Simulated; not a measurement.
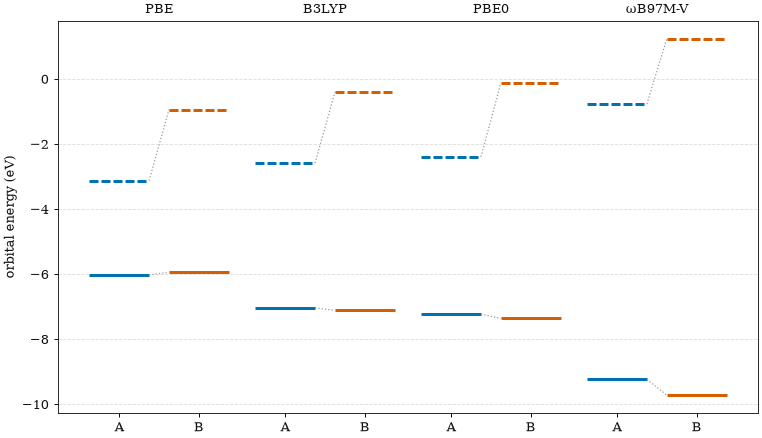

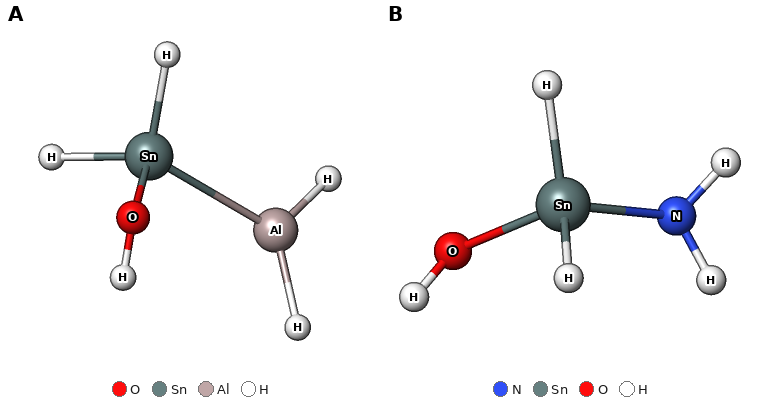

One change: A, AlSnH₅O (SMILES [OH][SnH2][AlH2]), becomes B, SnNH₅O (SMILES [NH2][SnH2][OH]). AlH₂ on Sn is replaced by NH₂. HOMO (solid) and LUMO (dashed) computed in def2-TZVPP at PBE0-D4/def2-TZVP geometries, both minima by their frequencies, gas phase. Empty levels above zero depend strongly on the basis.

> What does the change do to HOMO and LUMO?

PBE: the HOMO rises by 0.09 eV, the LUMO rises by 2.18 eV, and the separation goes from 2.90 to 5.00 eV. B3LYP: the HOMO falls by 0.08 eV, the LUMO rises by 2.18 eV, and the separation goes from 4.45 to 6.71 eV. PBE0: the HOMO falls by 0.13 eV, the LUMO rises by 2.27 eV, and the separation goes from 4.84 to 7.24 eV. ωB97M-V: the HOMO falls by 0.48 eV, the LUMO rises by 2.01 eV, and the separation goes from 8.47 to 10.96 eV.

> Do the functionals agree on the effect?

Not on every direction; the HOMO shift lies between −0.48 and 0.09 eV and the LUMO shift between 2.01 and 2.27 eV, while the separations themselves differ by up to 6.0 eV between functionals.

Caveats: core potentials past krypton; spin-orbit coupling is left out, and with Sn it can shift these values.
